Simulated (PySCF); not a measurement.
## Spin–spin coupling calculation, with input and output: C₂H₁₀N₂Si

The run: spin–spin coupling calculation of C₂H₁₀N₂Si. Method and program: PBE0/aug-pcSseg-1 indirect spin-spin coupling, non-relativistic, gas phase (PySCF 2.14.0).

Some settings of this run were made unusual or wrong on purpose. The geometry comes from this level: GFN2-xTB, altered.

Figures and captions count atoms from 1; the log counts them from 0 in places.

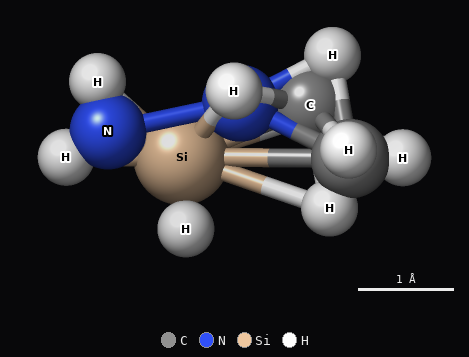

Figure 1. The structure (ball-and-stick view, seen at a tilt).

**Input file**
```
{"job": {"kind": "j", "xc": "PBE0", "basis": "aug-pcSseg-1", "scf": {"max_cycle": 51}}, "charge": 0, "multiplicity": 1}
C     -1.123889    -0.242170    -0.265818
C     -0.661115     0.356737     0.018672
N      0.054912     0.338857    -0.241132
Si     0.698049    -0.194468     0.116668
N      1.434090     0.016476    -0.380619
H     -1.656022    -0.203958    -0.050955
H     -0.898508    -0.750168    -0.118089
H     -1.154926    -0.215854    -0.840084
H     -0.638398     0.322828     0.594774
H     -0.899983     0.866567    -0.122688
H      0.072636     0.407450    -0.770673
H      0.709047    -0.013137     0.873422
H      0.631254    -0.965682     0.036414
H      1.880994    -0.252771    -0.275799
H      1.549524     0.533520    -0.440176
```

The first line tells a small driver script what to run in PySCF; the rest is the geometry in Å.

Launched with:
```bash
OMP_NUM_THREADS=1 python <driver script> task.json out
```

**Output**
```
final grid: 110048 points
cycle   1  E = -466.3117361792  dE =  2.284e+01  |g| = 3.548e+00  |ddm| = 3.614e+02
cycle   2  E = -448.6956663312  dE =  1.762e+01  |g| = 8.014e+00  |ddm| = 8.285e+03
cycle   3  E = -467.8452973600  dE = -1.915e+01  |g| = 1.107e+00  |ddm| = 8.291e+03
cycle   4  E = -468.0702835133  dE = -2.250e-01  |g| = 4.656e-01  |ddm| = 6.790e+01
cycle   5  E = -468.0977049881  dE = -2.742e-02  |g| = 1.191e-01  |ddm| = 2.952e+01
cycle   6  E = -468.0995891289  dE = -1.884e-03  |g| = 3.277e-02  |ddm| = 6.430e+00
cycle   7  E = -468.0997390002  dE = -1.499e-04  |g| = 1.066e-02  |ddm| = 1.342e+00
cycle   8  E = -468.0997556085  dE = -1.661e-05  |g| = 2.433e-03  |ddm| = 3.213e-01
cycle   9  E = -468.0997565238  dE = -9.154e-07  |g| = 4.670e-04  |ddm| = 1.217e-01
cycle  10  E = -468.0997565697  dE = -4.586e-08  |g| = 1.285e-04  |ddm| = 3.350e-02
cycle  11  E = -468.0997565735  dE = -3.831e-09  |g| = 1.889e-05  |ddm| = 1.022e-02
cycle  12  E = -468.0997565738  dE = -2.578e-10  |g| = 8.559e-06  |ddm| = 2.322e-03
converged SCF energy = -468.0997565738

Indirect spin-spin couplings (Hz)
  i      j    bonds     total        FC       PSO       DSO        SD
  0 C    1 C    1     58.893    59.234    -2.688     2.347         -
  0 C    2 N    2      5.329     3.920     1.294    -0.071     0.186
  0 C    3 Si   3      6.612     6.665    -0.197     0.123     0.021
  0 C    4 N    4     -1.146    -1.268    -0.109     0.239    -0.008
  0 C    5 H    1   -172.707  -186.488     1.302    12.479         -
  0 C    6 H    1   -170.522  -182.216    -1.783    13.478         -
  0 C    7 H    1   -176.847  -190.937     0.835    13.254         -
  0 C    8 H    2      7.178     7.411     0.283    -0.516         -
  0 C    9 H    2    -10.043    -9.164    -0.098    -0.782         -
  0 C   10 H    3     19.671    19.855    -0.098    -0.086         -
  0 C   11 H    4     -0.937    -0.133     0.854    -1.657         -
  0 C   12 H    4     14.703    14.897    -0.764     0.570         -
  0 C   13 H    5      1.062     1.882     1.854    -2.674         -
  0 C   14 H    5      5.980     6.540     1.858    -2.418         -
  1 C    2 N    1    -86.507   -89.200     3.570    -1.232     0.355
  1 C    3 Si   2     15.278    16.966    -2.259     0.133     0.437
  1 C    4 N    3    -31.504   -31.766    -0.020     0.352    -0.070
  1 C    5 H    2     -6.894    -7.061     0.254    -0.087         -
  1 C    6 H    2      0.332    -0.651     0.828     0.154         -
  1 C    7 H    2     -2.360    -3.604     1.309    -0.065         -
  1 C    8 H    1   -161.372  -178.913    -0.040    17.581         -
  1 C    9 H    1   -116.681  -134.771     0.903    17.187         -
  1 C   10 H    2     -4.586    -4.471     1.030    -1.145         -
  1 C   11 H    3     21.023    21.037    -0.226     0.212         -
  1 C   12 H    3      4.487     5.539     0.600    -1.652         -
  1 C   13 H    4     -1.769    -0.191     2.431    -4.008         -
  1 C   14 H    4      3.432     4.439     1.478    -2.485         -
  2 N    3 Si   1    -51.847   -45.501    -4.508     0.626    -2.464
  2 N    4 N    2      4.723     5.370    -0.605    -0.004    -0.037
  2 N    5 H    3    -14.319   -15.015    -0.512     1.453    -0.245
  2 N    6 H    3    -11.444   -11.877     0.602    -0.303     0.134
  2 N    7 H    3    -20.234   -19.950     0.237    -0.315    -0.206
  2 N    8 H    2     -1.589     0.020    -0.619    -0.484    -0.507
  2 N    9 H    2     13.376    14.153    -0.325    -0.280    -0.172
  2 N   10 H    1     82.925   102.403    -6.374    -8.798    -4.306
  2 N   11 H    2      8.192     7.286     0.365     0.364     0.177
  2 N   12 H    2      5.477     4.307    -0.090     1.350    -0.090
  2 N   13 H    3     -2.372    -2.958    -1.198     2.077    -0.293
  2 N   14 H    3    -14.490   -14.354     0.327    -0.354    -0.109
  3 Si   4 N    1    -46.291   -45.103    -0.579     0.458    -1.067
  3 Si   5 H    4     -8.265    -8.005    -1.904     1.845    -0.201
  3 Si   6 H    4      2.856     1.300     3.211    -1.249    -0.406
  3 Si   7 H    4     -8.139    -8.104    -0.829     1.137    -0.343
  3 Si   8 H    3     28.104    28.204     2.045    -0.765    -1.381
  3 Si   9 H    3    105.495   105.997    -3.561     2.856     0.202
  3 Si  10 H    2     11.619    -1.534    10.861     1.700     0.592
  3 Si  11 H    1    169.398   162.872    17.040    -6.508    -4.006
  3 Si  12 H    1    130.954   126.796    15.471    -6.515    -4.798
  3 Si  13 H    2     19.351    12.926     7.957     2.158    -3.691
  3 Si  14 H    2     19.940     6.699    11.373     2.233    -0.365
  4 N    5 H    5      0.585     0.177    -0.739     1.102     0.045
  4 N    6 H    5     -0.371    -0.930    -0.245     0.788     0.016
  4 N    7 H    5      1.189     1.027    -0.470     0.618     0.014
  4 N    8 H    4     -7.060    -7.901    -0.515     1.374    -0.017
  4 N    9 H    4     -1.579    -1.960    -0.705     1.113    -0.027
  4 N   10 H    3    -15.120   -15.212     0.848    -0.500    -0.256
  4 N   11 H    2     -1.643    -3.305    -0.112     1.658     0.115
  4 N   12 H    2      5.007     3.519     0.747     0.717     0.025
  4 N   13 H    1    140.169   159.046    -8.625    -6.233    -4.018
  4 N   14 H    1    166.631   182.907    -6.153    -6.563    -3.560
  5 H    6 H    2    -11.168   -15.235    16.123   -12.056         -
  5 H    7 H    2     -7.666   -12.062    16.791   -12.394         -
  5 H    8 H    3      4.562     4.091     1.408    -0.937         -
  5 H    9 H    3     -5.581    -5.543     1.571    -1.609         -
  5 H   10 H    4      3.746     5.665    12.463   -14.382         -
  5 H   11 H    5     -2.463    -0.869     5.528    -7.121         -
  5 H   12 H    5     -1.322    -0.307     5.177    -6.192         -
  5 H   13 H    6     -3.007    -0.135     7.706   -10.578         -
  5 H   14 H    6     -2.399    -0.046     7.567    -9.920         -
  6 H    7 H    2    -10.768   -14.908    14.506   -10.366         -
  6 H    8 H    3     12.100    11.351     1.099    -0.350         -
  6 H    9 H    3     -3.280     0.954    19.611   -23.845         -
  6 H   10 H    4      8.492    10.196     4.333    -6.038         -
  6 H   11 H    5     -5.699    -3.664    -0.362    -1.674         -
  6 H   12 H    5     16.951    12.260   -11.435    16.127         -
  6 H   13 H    6     -1.599     1.720     4.896    -8.215         -
  6 H   14 H    6      1.271     4.897     6.613   -10.239         -
  7 H    8 H    3     -7.539    -3.873    19.973   -23.639         -
  7 H    9 H    3      5.542     5.675     2.009    -2.142         -
  7 H   10 H    4      0.214    -3.142   -10.174    13.530         -
  7 H   11 H    5     -6.056    -2.179     8.147   -12.024         -
  7 H   12 H    5     -5.462    -5.340     1.186    -1.308         -
  7 H   13 H    6     -1.738     0.715     6.524    -8.977         -
  7 H   14 H    6     -2.427    -0.779     5.097    -6.745         -
  8 H    9 H    2    -14.045   -16.434     8.647    -6.259         -
  8 H   10 H    3     -7.926    -4.737    26.023   -29.212         -
  8 H   11 H    4     22.114    17.412   -12.302    17.005         -
  8 H   12 H    4    -12.190    -8.522     1.204    -4.873         -
  8 H   13 H    5    -10.678    -5.649     8.489   -13.517         -
  8 H   14 H    5     -1.643     1.779     6.088    -9.511         -
  9 H   10 H    3      7.813     5.836     2.158    -0.181         -
  9 H   11 H    4     -9.669    -7.487     6.601    -8.782         -
  9 H   12 H    4    -36.104   -31.359    10.879   -15.624         -
  9 H   13 H    5     -5.640    -2.069    10.069   -13.640         -
 10 H   11 H    3    -11.445     0.789    15.080   -27.313         -
 10 H   12 H    3    -10.167    -2.499     5.342   -13.011         -
 10 H   13 H    4      3.653     8.540    11.384   -16.271         -
 10 H   14 H    4      7.944     6.160    -4.173     5.958         -
 11 H   12 H    2     -1.895    14.221    -1.452   -14.664         -
 11 H   13 H    3     -5.149     1.922     4.568   -11.639         -
 11 H   14 H    3      1.568     8.786     4.037   -11.256         -
 12 H   13 H    3      4.305     6.926    -0.186    -2.434         -
 12 H   14 H    3    -10.516     3.334    14.043   -27.894         -
 13 H   14 H    2     -7.306   -17.262    33.621   -23.665         -
```

**What the run reported**

- outcome: converged
- total energy: −468.099757 hartree
- HOMO: −3.80 eV
- LUMO: −0.29 eV
- dipole moment: 1.99 D
- hardware: 1 CPU thread, shared host
- wall time: 63 s
- peak memory: 0.89 GiB

Some settings of this run were drawn to be unusual or wrong. It converged; results that depend on the unusual settings are not reference values.

Hardware used: one thread of Intel Xeon Platinum 8259CL. The machine was shared with other jobs.
